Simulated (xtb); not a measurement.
# doublet BPH3Br+: levels of theory compared

Wanted: a comparison of 3 runs (GFN2-xTB, GFN0-xTB, GFN1-xTB) of doublet BPH3Br+. 

The results are computed with xtb 6.7.1.

14 further runs of the same task are left out: 14 set aside as unsound or not needed.

## 1. The system as given

The species is BPH3Br+ (6 atoms), meant as a doublet with charge +1. SMILES of the parent species: `PBBr`. The shape is that of a GFN2-xTB optimisation. This is one conformer, not always the lowest. That shape belongs to the parent species and isn't relaxed for this state.

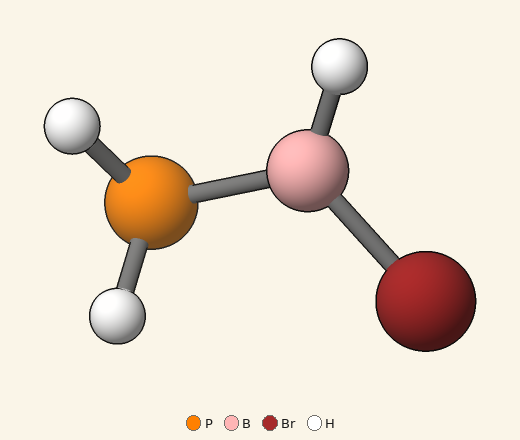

Viewed from a chosen angle; phosphorus orange, boron pink, bromine red, hydrogen white.

## 2. Energy and forces at GFN2-xTB (run 1)

Contents of .CHRG:

```
1
```

Contents of .UHF:

```
1
```

Contents of mol.coord:

```
$coord
     -1.980697540265      0.484072244084     -0.675180247068  p
      0.839699803477     -0.736690832424      1.060816657320  b
      2.846078721776      1.457942602410      2.953169501259  br
     -1.892938659038     -0.961530446732     -2.841618968122  h
     -1.027500785743      2.669880657916     -1.729004917726  h
      1.215358459792     -2.913655327993      1.231799077076  h
$end
```

On the command line:

```
$ xtb mol.coord --grad --json > out.txt
```

Output:

```text
* xtb version 6.7.1
[...]
          :  # basis functions                  27          :
[...]
          :  # electrons                        17          :
[...]
          :  Hamiltonian                  GFN2-xTB          :
[...]
          :  net charge                          1          :
          :  unpaired electrons                  1          :
[...]
   *** convergence criteria satisfied after 17 iterations ***
[...]
         ::                     SUMMARY                     ::
         :::::::::::::::::::::::::::::::::::::::::::::::::::::
         :: total energy              -8.873018350558 Eh    ::
         :: gradient norm              0.036634086298 Eh/a0 ::
         :: HOMO-LUMO gap              2.905457405817 eV    ::
         ::.................................................::
         :: SCC energy                -8.924792271351 Eh    ::
         :: -> isotropic ES            0.123938277477 Eh    ::
         :: -> anisotropic ES         -0.005763482832 Eh    ::
         :: -> anisotropic XC          0.000776349121 Eh    ::
         :: -> dispersion             -0.002811604658 Eh    ::
         :: repulsion energy           0.051773920793 Eh    ::
         :: add. restraining           0.000000000000 Eh    ::
         :: total charge               1.000000000000 e     ::
         :::::::::::::::::::::::::::::::::::::::::::::::::::::
[...]
         9        1.0000           -0.6117774             -16.6473 (HOMO)
        10                         -0.5050038             -13.7419 (LUMO)
[...]
     #   Z          covCN         q      C6AA      α(0)
     1  15 p        3.073     0.357   145.342    21.657
     2   5 b        2.743     0.252    17.622     7.028
     3  35 br       1.013     0.109   182.010    21.753
     4   1 h        0.977     0.118     1.628     1.994
     5   1 h        0.977     0.117     1.630     1.995
     6   1 h        0.938     0.047     2.355     2.399
[...]
     #   Z sym  total        # sym  WBO       # sym  WBO       # sym  WBO
 ---------------------------------------------------------------------------
     1  15 p    3.115 --     2 b    0.986     5 h    0.927     4 h    0.926
                             3 br   0.237
     2   5 b    3.381 --     3 br   1.382     1 p    0.986     6 h    0.939
     3  35 br   1.652 --     2 b    1.382     1 p    0.237
     4   1 h    0.986 --     1 p    0.926
     5   1 h    0.986 --     1 p    0.927
     6   1 h    0.996 --     2 b    0.939
 ---------------------------------------------------------------------------
[...]
molecular dipole:
                 x           y           z       tot (Debye)
 q only:       -0.472       0.210      -0.131
   full:       -0.373       0.090      -0.269       1.191
molecular quadrupole (traceless):
[...]
          | TOTAL ENERGY               -8.873018350558 Eh   |
          | GRADIENT NORM               0.036634086298 Eh/α |
          | HOMO-LUMO GAP               2.905457405817 eV   |
           -------------------------------------------------
[...]
```

Standard error:

```text
normal termination of xtb
```

It took 0.025 s on 1 thread of Intel Xeon 6975P-C (Granite Rapids), shared host.

## 3. Energy and forces at GFN0-xTB (run 2)

Contents of input.xyz:

```xyz
6
BBrH3P
P     -1.04814     0.25616    -0.35729
B      0.44435    -0.38984     0.56136
Br     1.50608     0.77151     1.56275
H     -1.00170    -0.50882    -1.50372
H     -0.54373     1.41284    -0.91495
H      0.64314    -1.54184     0.65184
```

On the command line:

```
$ xtb input.xyz --gfn 0 -c 1 --uhf 1 --grad > input.out
```

Output:

```text
* xtb version 6.7.1
[...]
          :  # basis functions                  30          :
[...]
          :  # electrons                        17          :
[...]
 Zeroth order Hamiltonian       ...        0 min,  0.000 sec ( 10.599%)
[...]
         ::                     SUMMARY                     ::
         :::::::::::::::::::::::::::::::::::::::::::::::::::::
         :: total energy              -7.293428941564 Eh    ::
         :: gradient norm              0.035126702637 Eh/a0 ::
         :: HOMO-LUMO gap              3.594733189323 eV    ::
         ::.................................................::
         :: H0 energy                 -8.765480905323 Eh    ::
         :: repulsion energy           0.069087691728 Eh    ::
         :: electrostat energy         1.404022215731 Eh    ::
         :: -> Gsolv                   0.000000000000 Eh    ::
         ::    -> Gsasa                0.000000000000 Eh    ::
         ::    -> Gshift               0.000000000000 Eh    ::
         :: dispersion energy         -0.001057943699 Eh    ::
         :: short-range corr.          0.000000000000 Eh    ::
         :: add. restraining           0.000000000000 Eh    ::
         :: total charge               1.000000000000 e     ::
         :::::::::::::::::::::::::::::::::::::::::::::::::::::
[...]
         9        1.0000           -0.3945220             -10.7355 (HOMO)
        10                         -0.2624180              -7.1408 (LUMO)
[...]
     #   Z          covCN         q      C6AA      α(0)
     1  15 P        3.073     0.203   155.028    22.311
     2   5 B        2.743     0.057    35.017     9.657
     3  35 Br       1.013     0.016   180.215    21.659
     4   1 H        0.977     0.208     1.056     1.606
     5   1 H        0.977     0.226     0.973     1.542
     6   1 H        0.938     0.290     0.738     1.343
[...]
     #   Z sym  total        # sym  WBO       # sym  WBO       # sym  WBO
 ---------------------------------------------------------------------------
     1  15 P    2.983 --     4 H    0.969     5 H    0.968     2 B    0.794
                             3 Br   0.228
     2   5 B    2.804 --     3 Br   1.111     6 H    0.871     1 P    0.794
     3  35 Br   1.364 --     2 B    1.111     1 P    0.228
     4   1 H    0.983 --     1 P    0.969
     5   1 H    0.981 --     1 P    0.968
     6   1 H    0.914 --     2 B    0.871
 ---------------------------------------------------------------------------
[...]
          | TOTAL ENERGY               -7.293428941564 Eh   |
          | GRADIENT NORM               0.035126702637 Eh/α |
          | HOMO-LUMO GAP               3.594733189323 eV   |
           -------------------------------------------------
[...]
```

Standard error:

```text
normal termination of xtb
```

Wall time 0.021 s (1 thread of Intel Xeon 6975P-C (Granite Rapids), shared host).

## 4. Energy and forces at GFN1-xTB (run 3)

Contents of coord:

```
$coord
     -1.980697540265      0.484072244084     -0.675180247068  p
      0.839699803477     -0.736690832424      1.060816657320  b
      2.846078721776      1.457942602410      2.953169501259  br
     -1.892938659038     -0.961530446732     -2.841618968122  h
     -1.027500785743      2.669880657916     -1.729004917726  h
      1.215358459792     -2.913655327993      1.231799077076  h
$end
```

On the command line:

```
$ xtb coord --grad --chrg 1 --uhf 1 --gfn1 > run.log
```

Output:

```text
* xtb version 6.7.1
[...]
[WARNING] Please study the warnings concerning your input carefully
-1- prog_main_parseArguments: The use of '--gfn1' is discouraged, please use '--gfn 1' next time
########################################################################
[...]
          :  # basis functions                  30          :
[...]
          :  # electrons                        17          :
[...]
          :  Hamiltonian                  GFN1-xTB          :
[...]
          :  net charge                          1          :
          :  unpaired electrons                  1          :
[...]
   *** convergence criteria satisfied after 14 iterations ***
[...]
         ::                     SUMMARY                     ::
         :::::::::::::::::::::::::::::::::::::::::::::::::::::
         :: total energy              -8.990957939065 Eh    ::
         :: gradient norm              0.042169538404 Eh/a0 ::
         :: HOMO-LUMO gap              3.322803301644 eV    ::
         ::.................................................::
         :: SCC energy                -9.063876615773 Eh    ::
         :: -> electrostatic           0.131836057175 Eh    ::
         :: repulsion energy           0.074845393625 Eh    ::
         :: dispersion energy         -0.001926717086 Eh    ::
         :: halogen bond corr.         0.000000000169 Eh    ::
         :: add. restraining           0.000000000000 Eh    ::
         :: total charge               1.000000000000 e     ::
         :::::::::::::::::::::::::::::::::::::::::::::::::::::
[...]
         9        1.0000           -0.6701900             -18.2368 (HOMO)
        10                         -0.5480792             -14.9140 (LUMO)
[...]
     #   Z sym  total        # sym  WBO       # sym  WBO       # sym  WBO
 ---------------------------------------------------------------------------
     1  15 p    3.058 --     5 h    0.920     4 h    0.914     2 b    0.911
                             3 br   0.238
     2   5 b    3.171 --     3 br   1.337     1 p    0.911     6 h    0.858
     3  35 br   1.638 --     2 b    1.337     1 p    0.238
     4   1 h    0.973 --     1 p    0.914
     5   1 h    0.975 --     1 p    0.920
     6   1 h    0.985 --     2 b    0.858
 ---------------------------------------------------------------------------
[...]
          | TOTAL ENERGY               -8.990957939065 Eh   |
          | GRADIENT NORM               0.042169538404 Eh/α |
          | HOMO-LUMO GAP               3.322803301644 eV   |
           -------------------------------------------------
[...]
```

Standard error:

```text
normal termination of xtb
```

It took 0.021 s on 1 thread of Intel Xeon 6975P-C (Granite Rapids), shared host.

## 5. Overview of the runs

```csv
run,level,energy (Eh),HOMO energy (eV),LUMO energy (eV),dispersion energy (kJ/mol),wall time
1,GFN2-xTB,-8.873018,-16.65,-13.74,-7.38,0.025 s
2,GFN0-xTB,-7.293429,-10.74,-7.14,-2.78,0.021 s
3,GFN1-xTB,-8.990958,-18.24,-14.91,-5.06,0.021 s
```

## 6. Summary of results

| quantity | value |
| --- | --- |
| run 3: total energy | -8.99096 Eh |
| run 3: HOMO energy (partly filled) | -18.24 eV |
| run 3: LUMO energy | -14.91 eV |
| run 3: dispersion energy | -5.06 kJ/mol |
| run 3: largest force on an atom | 1.595 eV/Å |

What this shows: Force-field and semi-empirical energies have zeros of their own, so their totals don't compare. All runs together took 0.067 s, the longest 0.025 s.
